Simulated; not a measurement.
Geometry relaxation of CH3FGeO (charge +1) (part 1 of 2)

System: CH3FGeO, charge +1, multiplicity 2.
Method: r2SCAN/def2-SVP, UKS.

The geometry comes from this level: PBE0-D4/def2-TZVP. Figures and captions count atoms from 1; the log counts them from 0 in places.

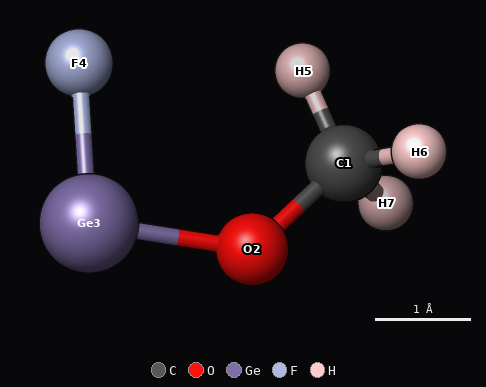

**Figure 1.** The starting structure (ball-and-stick view, seen at a tilt; atoms are numbered from 1 in the order of the input). Sticks mark near contacts.

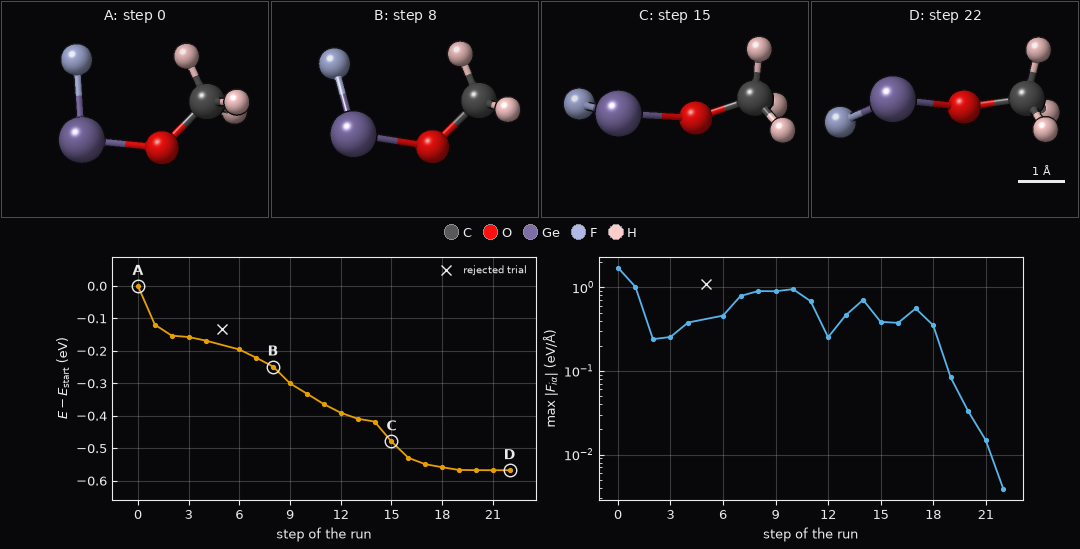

**Figure 2.** Frames of the relaxation (ball-and-stick view, seen at a tilt) above the curves, on which the letters mark them (the first geometry is step 0 here and step 1 in the log).

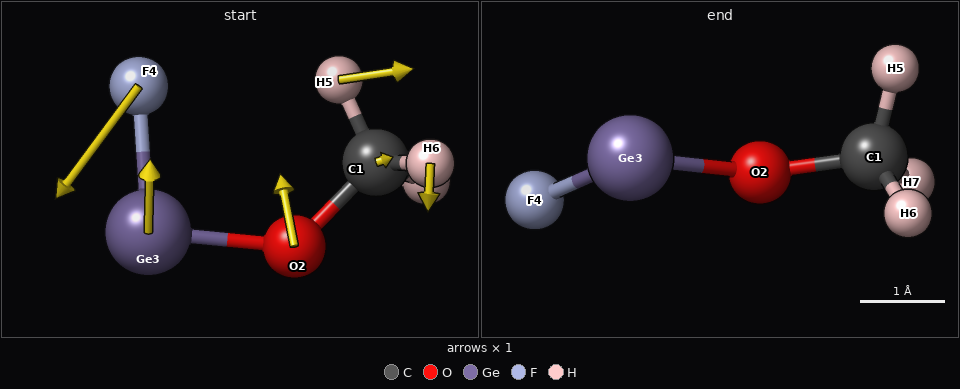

**Figure 3.** Before (left) and after (right) the relaxation, at one scale (ball-and-stick view, seen at a tilt). The yellow arrows give the displacements, at true length. The largest move after the best rigid fit is that of F4, 1.75 Å. Largest moves by element: F 1.75 Å, Ge 1.04 Å, H 0.97 Å, O 0.96 Å, C 0.23 Å. Among the contacts that change: Ge3–F4 1.768 → 1.707 Å, O2–Ge3 1.764 → 1.806 Å, C1–H7 1.093 → 1.118 Å, C1–O2 1.413 → 1.398 Å. Among the angles that change: C1–O2–Ge3 128.6° → 139.9°, O2–C1–H7 109.0° → 103.4°, H5–C1–H6 109.1° → 114.4°. After 22 geometry steps the energy has fallen by 0.567 eV. Largest force component: 1.7 eV/Å at the start, 0.0039 eV/Å at the end. The line search rejected the trial step at point 5 (counted from 0) and went back. (Atoms are counted from 1 in the order of the input.)

The input that produced these results follows, with the program's output.

### Input
```yaml
crystal:
  periodic: [false, false, false]
  atoms:
    - symbol: C
      position_ang: [-0.504800, 0.491500, 0.394900]
    - symbol: O
      position_ang: [0.412400, 0.624200, -0.671900]
    - symbol: Ge
      position_ang: [1.441700, -0.610700, -1.398400]
    - symbol: F
      position_ang: [0.967400, -1.990600, -0.400200]
    - symbol: H
      position_ang: [-0.548500, -0.532200, 0.773800]
    - symbol: H
      position_ang: [-0.208000, 1.161100, 1.206600]
    - symbol: H
      position_ang: [-1.498700, 0.788500, 0.049700]
basis:
  gaussian: {orbitals: def2-SVP}
total_charge: 1
magnetization: {spin_polarized: true, initial_magnetization: 1}
hamiltonian: {xc: {name: r2SCAN}}
relax: {}
```

Command:
```bash
dft run run.yaml --threads 1 --pin off --max-ram 3480MiB --events-out events.jsonl --progress --plain --runs-dir runs
```

### The program's output
```
The last accepted step is kept in runs//last_step.txt (removed where the run ends without a failure and the disk answers)
Functional definition: r2SCAN
  name "r2SCAN"
  parameter k0 = 0.174
  parameter k1 = 0.065
  parameter a1 = 4.9479
  exchange = r2scan_x(k0 = k0, k1 = k1, a1 = a1)
  correlation = r2scan_c
974 factors; their error is unknown
mean field evaluation 1: about -62323.0367 eV, gradient 7.1e1 eV
mean field evaluation 2: about -62150.0987 eV, gradient 1.8e2 eV
mean field evaluation 4: about -62332.4437 eV, gradient 5.3e1 eV
mean field evaluation 8: about -62344.4678 eV, gradient 7.4e-1 eV
mean field evaluation 16: about -62344.4148 eV, gradient 3.7e-3 eV
mean field evaluation 32: about -62344.4148 eV, gradient 1.1e-5 eV
mean field -62344.41482034 eV, -2291.1149860853 hartree, gradient 5.4e-6 eV, S^2 0.756642; 4 other end points of the search recorded, 0 dependent functions left out
the calculation of the forces begins
reference -62344.41483087 eV, -2291.1149864723 hartree; 29, 28 occupied and 60, 61 virtual orbitals, 974 factors
relax step   1: F+E_penalty+E_count = -62344.41482034 eV  Δ(F+E_penalty+E_count) = +0.000e0 eV  max|allowed force component| = 1.728e0 eV/Å  Δτ_max = 0.0000 Å  (132 SCF iters, accepted)
these checks for a lower state are left out or cut short: starts, cluster_reference, orbital_swaps, neighbouring_geometries, increment
974 factors; their error is unknown
mean field evaluation 64: about -62344.5339 eV, gradient 7.1e-6 eV
mean field -62344.53391059 eV, -2291.1193625712 hartree, gradient 7.1e-6 eV, S^2 0.757102; 0 other end points of the search recorded, 0 dependent functions left out
[... from here on the field's lines of each further geometry are left out, up to the last ...]
relax step   2: F+E_penalty+E_count = -62344.53391059 eV  Δ(F+E_penalty+E_count) = -1.191e-1 eV  max|allowed force component| = 1.012e0 eV/Å  Δτ_max = 0.1583 Å  (50 SCF iters, accepted)
relax step   3: F+E_penalty+E_count = -62344.56779377 eV  Δ(F+E_penalty+E_count) = -3.388e-2 eV  max|allowed force component| = 2.402e-1 eV/Å  Δτ_max = 0.0379 Å  (44 SCF iters, accepted)
relax step   4: F+E_penalty+E_count = -62344.57198472 eV  Δ(F+E_penalty+E_count) = -4.191e-3 eV  max|allowed force component| = 2.550e-1 eV/Å  Δτ_max = 0.0163 Å  (43 SCF iters, accepted)
relax step   5: F+E_penalty+E_count = -62344.58285910 eV  Δ(F+E_penalty+E_count) = -1.087e-2 eV  max|allowed force component| = 3.797e-1 eV/Å  Δτ_max = 0.0736 Å  (47 SCF iters, accepted)
relax step   6: F+E_penalty+E_count = -62344.54588587 eV  Δ(F+E_penalty+E_count) = +3.697e-2 eV  max|allowed force component| = 1.097e0 eV/Å  Δτ_max = 0.1993 Å  (49 SCF iters, rejected (line search))
relax step   7: F+E_penalty+E_count = -62344.61040581 eV  Δ(F+E_penalty+E_count) = -2.755e-2 eV  max|allowed force component| = 4.595e-1 eV/Å  Δτ_max = 0.0990 Å  (46 SCF iters, accepted)
relax step   8: F+E_penalty+E_count = -62344.63579420 eV  Δ(F+E_penalty+E_count) = -2.539e-2 eV  max|allowed force component| = 7.892e-1 eV/Å  Δτ_max = 0.0964 Å  (45 SCF iters, accepted)
relax step   9: F+E_penalty+E_count = -62344.66310217 eV  Δ(F+E_penalty+E_count) = -2.731e-2 eV  max|allowed force component| = 9.034e-1 eV/Å  Δτ_max = 0.0666 Å  (45 SCF iters, accepted)
relax step  10: F+E_penalty+E_count = -62344.71470863 eV  Δ(F+E_penalty+E_count) = -5.161e-2 eV  max|allowed force component| = 8.995e-1 eV/Å  Δτ_max = 0.1648 Å  (48 SCF iters, accepted)
relax step  11: F+E_penalty+E_count = -62344.74652478 eV  Δ(F+E_penalty+E_count) = -3.182e-2 eV  max|allowed force component| = 9.525e-1 eV/Å  Δτ_max = 0.1915 Å  (46 SCF iters, accepted)
relax step  12: F+E_penalty+E_count = -62344.77865039 eV  Δ(F+E_penalty+E_count) = -3.213e-2 eV  max|allowed force component| = 6.843e-1 eV/Å  Δτ_max = 0.1166 Å  (47 SCF iters, accepted)
relax step  13: F+E_penalty+E_count = -62344.80513877 eV  Δ(F+E_penalty+E_count) = -2.649e-2 eV  max|allowed force component| = 2.531e-1 eV/Å  Δτ_max = 0.1288 Å  (47 SCF iters, accepted)
relax step  14: F+E_penalty+E_count = -62344.82363900 eV  Δ(F+E_penalty+E_count) = -1.850e-2 eV  max|allowed force component| = 4.630e-1 eV/Å  Δτ_max = 0.1989 Å  (46 SCF iters, accepted)
relax step  15: F+E_penalty+E_count = -62344.83235540 eV  Δ(F+E_penalty+E_count) = -8.716e-3 eV  max|allowed force component| = 7.096e-1 eV/Å  Δτ_max = 0.1824 Å  (47 SCF iters, accepted)
relax step  16: F+E_penalty+E_count = -62344.89370970 eV  Δ(F+E_penalty+E_count) = -6.135e-2 eV  max|allowed force component| = 3.867e-1 eV/Å  Δτ_max = 0.2000 Å  (47 SCF iters, accepted)
relax step  17: F+E_penalty+E_count = -62344.94393233 eV  Δ(F+E_penalty+E_count) = -5.022e-2 eV  max|allowed force component| = 3.764e-1 eV/Å  Δτ_max = 0.1691 Å  (44 SCF iters, accepted)
relax step  18: F+E_penalty+E_count = -62344.96362387 eV  Δ(F+E_penalty+E_count) = -1.969e-2 eV  max|allowed force component| = 5.592e-1 eV/Å  Δτ_max = 0.1938 Å  (43 SCF iters, accepted)
relax step  19: F+E_penalty+E_count = -62344.97296396 eV  Δ(F+E_penalty+E_count) = -9.340e-3 eV  max|allowed force component| = 3.522e-1 eV/Å  Δτ_max = 0.0700 Å  (39 SCF iters, accepted)
relax step  20: F+E_penalty+E_count = -62344.98133973 eV  Δ(F+E_penalty+E_count) = -8.376e-3 eV  max|allowed force component| = 8.352e-2 eV/Å  Δτ_max = 0.0282 Å  (39 SCF iters, accepted)
relax step  21: F+E_penalty+E_count = -62344.98198879 eV  Δ(F+E_penalty+E_count) = -6.491e-4 eV  max|allowed force component| = 3.295e-2 eV/Å  Δτ_max = 0.0223 Å  (38 SCF iters, accepted)
relax step  22: F+E_penalty+E_count = -62344.98217647 eV  Δ(F+E_penalty+E_count) = -1.877e-4 eV  max|allowed force component| = 1.486e-2 eV/Å  Δτ_max = 0.0081 Å  (37 SCF iters, accepted)
the calculation of the forces begins
reference -62344.98223738 eV, -2291.1358382770 hartree; 29, 28 occupied and 60, 61 virtual orbitals, 974 factors
relax step  23: F+E_penalty+E_count = -62344.98222686 eV  Δ(F+E_penalty+E_count) = -5.039e-5 eV  max|allowed force component| = 3.903e-3 eV/Å  Δτ_max = 0.0056 Å  (39 SCF iters, accepted)
974 factors; their error is unknown
mean field evaluation 256: about -62344.9822 eV, gradient 2.3e-2 eV
mean field -62344.98222686 eV, -2291.1358378904 hartree, gradient 1.5e-5 eV, S^2 0.758307; 4 other end points of the search recorded, 0 dependent functions left out
the calculation of the forces begins
reference -62344.98223738 eV, -2291.1358382770 hartree; 29, 28 occupied and 60, 61 virtual orbitals, 974 factors
Total energy: -62344.98223738 eV, -2291.1358382770 hartree
Atom 0 at    -0.587216     0.609662     0.584886 Å, force    -0.003903    -0.000548     0.002922 eV/Å
Atom 1 at     0.043201    -0.251136    -0.318278 Å, force    -0.001082     0.002234    -0.001538 eV/Å
Atom 2 at     1.665290    -0.980768    -0.628640 Å, force     0.000029    -0.000966    -0.000726 eV/Å
Atom 3 at     1.387169    -1.920717    -2.025677 Å, force     0.000823     0.000265     0.001327 eV/Å
Atom 4 at    -0.630243     0.184972     1.600128 Å, force     0.001348     0.000386    -0.001493 eV/Å
Atom 5 at    -0.179195     1.631472     0.536798 Å, force     0.001395    -0.000999    -0.000706 eV/Å
Atom 6 at    -1.637507     0.658314     0.205282 Å, force     0.001390    -0.000373     0.000214 eV/Å
Dipole moment:    -0.171711     0.574978     0.709029 e Å
```

### Trajectory as extended XYZ (Å, eV, eV/Å), 23 frames, from step=1 to step=23
```
7
Properties=species:S:1:pos:R:3:forces:R:3 step=1 energy=-62344.41482
C    -0.5048    0.4915    0.3949    0.0687   0.3516  -0.1158
O     0.4124    0.6242   -0.6719   -0.5723   1.2472   0.1931
Ge    1.4417   -0.6107   -1.3984   -0.0969  -1.7276   0.7005
F     0.9674   -1.9906   -0.4002    0.5814   0.6609  -0.8739
H    -0.5485   -0.5322    0.7738   -0.1404  -0.4298   0.2750
H    -0.2080    1.1611    1.2066    0.4948   0.0686   0.2839
H    -1.4987    0.7885    0.0497   -0.3351  -0.1710  -0.4628
7
Properties=species:S:1:pos:R:3:forces:R:3 step=2 energy=-62344.53391
C    -0.5250    0.5240    0.4079   -0.0009   0.0635   0.0545
O     0.3924    0.6457   -0.6587   -0.0080   0.5043  -0.1924
Ge    1.4216   -0.6292   -1.3676   -0.2051  -1.0125   0.5823
F     1.0631   -2.0930   -0.4737    0.2628   0.7060  -0.5351
H    -0.5846   -0.5042    0.8042   -0.0884  -0.1561   0.1303
H    -0.1852    1.1879    1.2199    0.0815  -0.0344   0.0370
H    -1.5207    0.8006    0.0224   -0.0419  -0.0709  -0.0766
7
Properties=species:S:1:pos:R:3:forces:R:3 step=3 energy=-62344.56779
C    -0.5247    0.5336    0.4066   -0.0449  -0.1148   0.2063
O     0.3868    0.6749   -0.6676    0.1579   0.0241  -0.2402
Ge    1.4074   -0.6434   -1.3354   -0.1048  -0.0998   0.1687
F     1.0781   -2.1102   -0.4959    0.0418   0.1283  -0.0962
H    -0.5863   -0.5005    0.8095   -0.0120   0.0539  -0.0344
H    -0.1734    1.1886    1.2241   -0.0855  -0.0144  -0.0573
H    -1.5264    0.7888    0.0132    0.0474   0.0227   0.0530
7
Properties=species:S:1:pos:R:3:forces:R:3 step=4 energy=-62344.57199
C    -0.5220    0.5329    0.4072    0.0057  -0.0829   0.2550
O     0.3846    0.6799   -0.6763    0.1299  -0.0851  -0.2232
Ge    1.4110   -0.6447   -1.3195   -0.0834   0.1330   0.0887
F     1.0740   -2.1167   -0.5072   -0.0054  -0.0279  -0.0027
H    -0.5808   -0.5000    0.8098   -0.0069   0.0334  -0.0578
H    -0.1799    1.1945    1.2204   -0.0450   0.0045  -0.0459
H    -1.5254    0.7859    0.0203    0.0049   0.0249  -0.0142
```

Time and hardware: the run behind this (7 atoms in its input) took 4 min on one thread of Arm Neoverse V1. The host was shared with other jobs. The program was a development build.
